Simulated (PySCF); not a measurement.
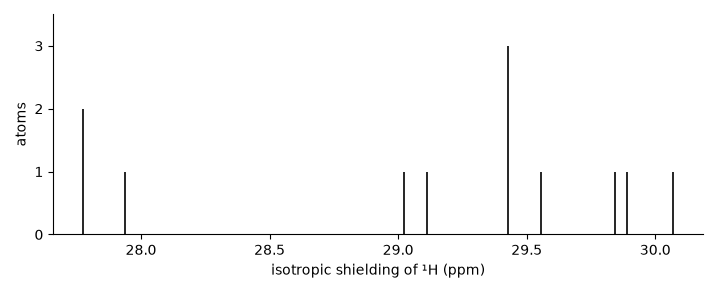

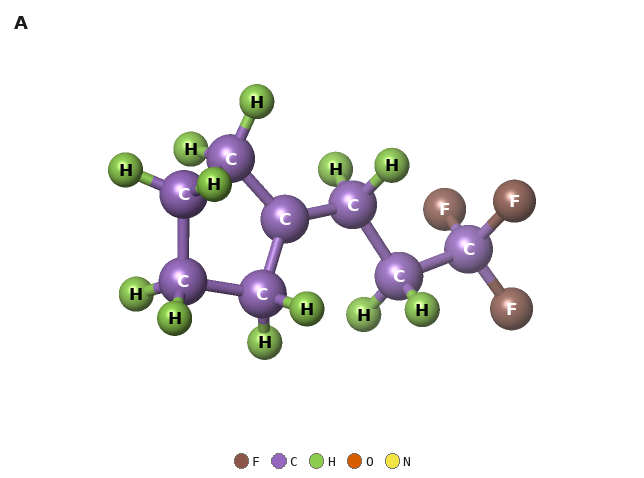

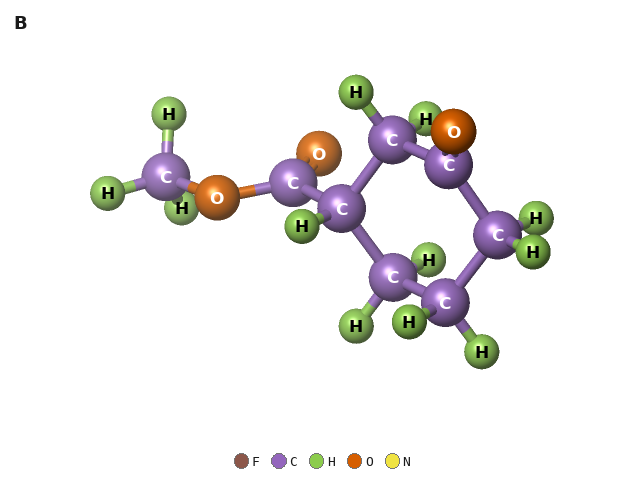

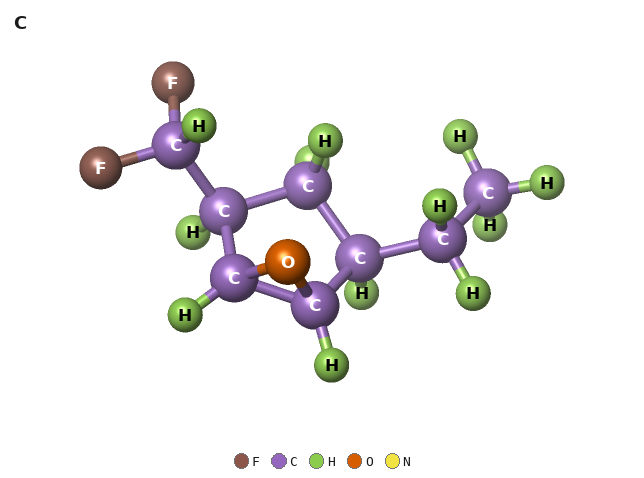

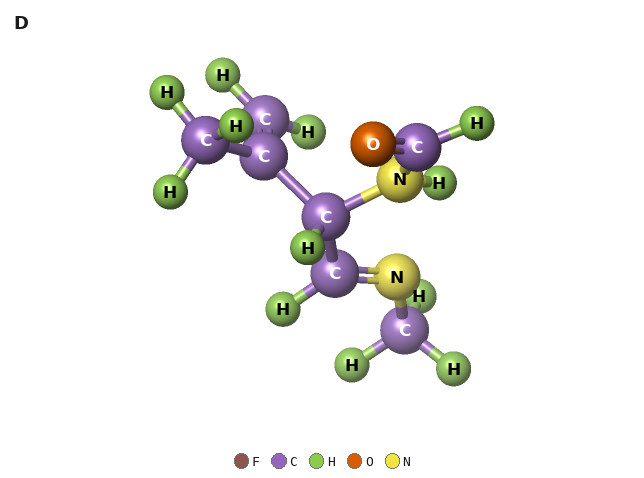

The sticks are computed shieldings of one of the molecules, for one fixed geometry (GFN2-xTB) with near-equal lines merged to their mean. Low shielding means a high chemical shift. Method: GIAO PBE0/pcSseg-1 NMR shielding, non-relativistic, gas phase (PySCF 2.14.0).

> Which molecule gives this pattern?

B, `COC(=O)[C@H]1CCCC(=O)C1`. Its 12 H atoms give lines at 27.77 (2 atoms), 27.94, 29.02, 29.11, 29.43 (3 atoms), 29.55, 29.84, 29.89, 30.07 ppm.

Cost: 4 timed runs behind this (PBE0/pcSseg-1 NMR shielding; inputs of 22 to 23 atoms) took 52 to 64 s of wall time each, on one thread (processor not recorded).
